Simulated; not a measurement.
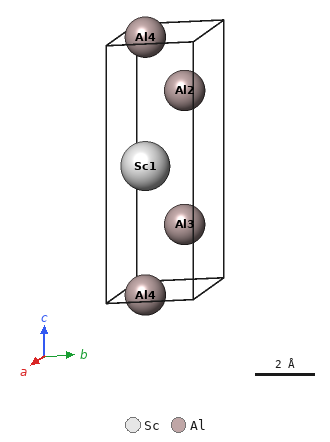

**Figure 1.** The structure (spheres-only view of the cell of the calculation, seen slightly off an axis; atoms are numbered from 1 in the order of the input).

## ScAl3: single-point calculation

- system: ScAl3 (P-6m2, 4 atoms in the cell)
- method: DFT, PBE, plane waves, PAW, no spin polarisation

The structure was made by a generator, so it may or may not be a known phase. Figures and captions count atoms from 1; the log counts them from 0 in places.

### Output
```
Engine: dft, x86_64-unknown-linux-gnu
Pseudopotentials: kind: paw
Pseudopotential: Sc, paw, valence charge 11, recommended cutoff 420 eV (normal), Sc.paw
Pseudopotential: Al, paw, valence charge 3, recommended cutoff 420 eV (normal), Al.paw
Functional definition: PBE
  parameter kappa = 0.804
  parameter beta = 0.06672455060314922
  exchange = pbe_x(kappa = kappa, mu = beta*pi^2/3)
  correlation = pbe_c(beta = beta)
Crystal: 4 atoms, lattice volume = 74.103 Å³
Basis set: ecut = 420 eV, 1435 PW (Γ), exchange–correlation on 48×48×128 points (8 copies of the dense FFT grid, shifted against one another)
Bands: 14, of which v1, the nominal top of the filled ones, is band 10 counted from 1 (9 counted from 0)
Symmetry: 12 space group operations
Space group: P-6m2 (ITA 187), of the structure as read, at distance tolerance 4.2e-5 Å
k-points: 148 of 1944 (time reversal used)
Non-local potential: Sc, projectors of the file, l = 0: 3, l = 1: 2, l = 2: 3, l = 3: 1
Non-local potential: Al, projectors of the file, l = 0: 2, l = 1: 2, l = 2: 1
PAW form: soft (Blöchl's): semilocal exchange-correlation on the pseudo side does not see the compensation charge
PAW one-centre angular grid: Sc, 590 points (default); XC on 64 Gauss nodes
PAW one-centre angular grid: Al, 110 points (default); XC on 64 Gauss nodes
Initial density: superposition of atomic densities (neutral atoms: chi_scale 0, normalization atom), corrected by the library's trained network
Initial wavefunctions: pseudopotential atomic-orbital guess
Functional: x = pbe(κ = 0.804, μ = 0.2195149727645171), c = pbe(β = 0.06672455060314922)
SCF iter   1: F=—  HF=-3748.648671 eV  |F-HF|=—  |Δ(HF+E_count)|=         —  Δρ=6.82e-3  dr2=3.56e-1  ethr=1.77e-3  ⟨swp⟩=5.5  Hψ=12081  notcnv=0
preconditioner: auto → none  [metal: Δε(μ)=0.018 eV  Ē_g=5.037 eV  σ=0.200 eV  W_gap=0.06  n_scr=6 (ndim 8)  ℏωp=14.9 eV  f_vac=0.000  D(μ)=3.09/eV (n_scr^D=38)  sad-step TF]
SCF iter   2: F=—  HF=-3748.646232 eV  |F-HF|=—  |Δ(HF+E_count)|=   2.44e-3  S|Δr|=    0.00e0  Δρ=7.41e-3  dr2=3.05e-1  ethr=1.77e-3  ⟨swp⟩=1.0  Hψ=3256  notcnv=0
SCF iter   3: F=—  HF=-3748.631163 eV  |F-HF|=—  |Δ(HF+E_count)|=   1.51e-2  S|Δr|=    0.00e0  Δρ=3.63e-3  dr2=1.41e-2  ethr=1.52e-3  ⟨swp⟩=1.1  Hψ=2058  notcnv=0  defer=7
SCF iter   4: F=—  HF=-3748.628333 eV  |F-HF|=—  |Δ(HF+E_count)|=   2.83e-3  S|Δr|=    0.00e0  Δρ=1.71e-3  dr2=5.94e-3  ethr=7.05e-5  ⟨swp⟩=2.3  Hψ=2936  notcnv=0  defer=8
SCF iter   5: F=—  HF=-3748.627765 eV  |F-HF|=—  |Δ(HF+E_count)|=   5.68e-4  S|Δr|=    0.00e0  Δρ=5.10e-4  dr2=2.87e-4  ethr=2.97e-5  ⟨swp⟩=1.6  Hψ=2180  notcnv=0  defer=9
SCF iter   6: F=—  HF=-3748.627722 eV  |F-HF|=—  |Δ(HF+E_count)|=   4.37e-5  S|Δr|=    0.00e0  Δρ=1.06e-4  dr2=6.21e-6  ethr=1.43e-6  ⟨swp⟩=2.3  Hψ=2955  notcnv=0  defer=10
SCF iter   7: F=—  HF=-3748.627693 eV  |F-HF|=—  |Δ(HF+E_count)|=   2.89e-5  S|Δr|=    0.00e0  Δρ=1.63e-5  dr2=9.27e-8  ethr=5.00e-10  ⟨swp⟩=4.4  Hψ=10630  notcnv=0
SCF iter   8: F=-3748.627693 eV  HF=-3748.627693 eV  |F-HF|=5.72e-10  |Δ(HF+E_count)|=   4.85e-8  S|Δr|=    0.00e0  Δρ=1.41e-6  dr2=1.59e-9  ethr=4.63e-10  ⟨swp⟩=2.0  Hψ=7383  notcnv=0
SCF 1 converged in 8 iterations: F = -3748.627693 eV  dr2 = 1.59e-9
  greatest PAW one-centre occupation: 0.998 electrons in one spin orbital (limit 2), on the Sc atom at site 0 (counted from 0), in its partial waves of l = 0
```

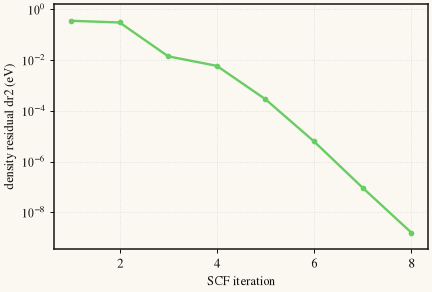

**Figure 2.** Convergence of the self-consistent field: density residual dr2 against the SCF iteration. The residual falls at every step.

```
SCF converged after 8 iterations
Stability not checked: this state was not tested for a lower state beside it, because cold or Methfessel-Paxton smearing, or corrected tetrahedra, fill the levels in a way that the test cannot read (fill_not_monotonic; see scf.lower_state_search)
Free energy (F): -3748.627693 eV
Harris-Foulkes:  -3748.627693 eV  (|F-HF|=5.72e-10)
Internal energy: -3748.622563 eV  (E = F + TS)
E sigma→0 (E₀):  -3748.625983 eV
Entropy (-TS):   -0.005130 eV (-1.283 meV/atom)
Fermi energy:    8.355495 eV
--- Per-component energies (eV) ---
  E_band       = -139.921042
  E_kinetic    = 328.700346
  E_local      = -1447.775368  (includes V_loc(G=0)·N_el)
  E_nonlocal   = 115.038441
  E_hartree    = 603.608185
  E_xc         = -223.084237
  E_vxc        = -215.465093  (∫ρ·V_xc dr)
  E_paw        = -2357.824459  (= ΣΔE_a)
  E_vpaw       = -127.635842  (= ΣTr[D̂ρ^β])
  E_aug_tail   = 0.000004  (compensation charges beyond the density's cutoff)
  E_ewald      = -767.285475
  E_smearing   = -0.005130  (= −TS)
  E_closure    = 0.000000  (closes the sum)
  Σ components = -3748.627693   (vs F -3748.627693, Δ=0.00e0)
--- Forces (eV/Å), atoms counted from 1 ---
  atom   1  Sc     0.00000000     0.00000000    -0.00000000
  atom   2  Al     0.00000000    -0.00000000     0.00316103
  atom   3  Al     0.00000000     0.00000000    -0.00316103
  atom   4  Al    -0.00000000    -0.00000000     0.00000000
  max |Σ_I F_I| component: 1.39e-17 eV/Å
--- Stress (GPa, compression-positive) ---
        0.054384       0.000000       0.000000
        0.000000       0.054384      -0.000000
        0.000000      -0.000000      -0.069212
  P = ⅓ Tr σ = 0.0132 GPa (0.132 kbar)
--- Band table (eV; the first three rows and the last of 148) ---
  k-point 0: bands = ["-40.7419", "-19.4680", "-19.0726", "-19.0726", "-1.7888", "0.0267", "1.7453", "5.7036", "6.2242", "10.0555", "10.2800", "10.2800", "11.7871", "11.7871"]
  k-point 1: bands = ["-40.7419", "-19.4680", "-19.0726", "-19.0726", "-1.7709", "-0.0749", "1.9485", "5.0688", "6.8198", "10.0492", "10.2800", "10.2800", "11.7870", "11.7870"]
  k-point 2: bands = ["-40.7419", "-19.4680", "-19.0726", "-19.0726", "-1.7321", "-0.2495", "2.4110", "4.2971", "7.4426", "10.0325", "10.2801", "10.2801", "11.7867", "11.7867"]
  k-point 147: bands = ["-40.6380", "-19.4841", "-19.4796", "-19.3531", "4.7659", "5.0494", "5.4972", "6.0426", "6.2567", "6.7102", "7.2411", "8.0143", "8.8063", "9.4541"]
```

This output came from the following input.

### The input
```yaml
crystal:
  lattice:
    - [3.0485005915, 0.0, 0.0]
    - [-1.5242502958, 2.6400789557, 0.0]
    - [0.0, 0.0, 9.2072932178]
  atoms:
    - { symbol: Sc, position: [0.6666666667, 0.3333333333, 0.5] }
    - { symbol: Al, position: [0.3333333333, 0.6666666667, 0.7598825747] }
    - { symbol: Al, position: [0.3333333333, 0.6666666667, 0.2401174253] }
    - { symbol: Al, position: [0.6666666667, 0.3333333333, 0.0] }
basis:
  ecutwfc: 420
kpoints:
  mp_grid: { grid: [18, 18, 6] }
hamiltonian:
  xc: pbe
scf:
  occupations: { method: cold, width: 0.2 }
output:
  forces: true
  eigenvalues: true
  stress: true
```

Launch command:
```bash
dft run input.yaml --threads 1 --pin off --max-ram 2560MiB --backend cpu --events-out ev --progress --plain --runs-dir out
```

### Key numbers

| quantity | value |
| --- | --- |
| outcome | converged |
| space group (tolerance 0.01 Å) | P-6m2 (187) |
| electrons treated | 20 |
| free energy | −3748.6277 eV |
| Fermi energy | 8.355 eV |
| gap on the k-point mesh | none (metallic) |
| pressure | 0.01 GPa |
| largest force (length of the vector) | 0.003 eV/Å |
| hardware | 1 thread of AMD EPYC (Zen 3), 64 GiB of memory available, shared host |
| wall time | 11 s |
| peak memory | 0.52 GiB |

### Notes

Settings chosen away from the usual ones: scf.occupations.method set to cold (from gaussian); scf.occupations.width set to 0.2 (from 0.1). These settings are looser than, or depart from, a standard set-up, so the numbers are not reference values for this system.
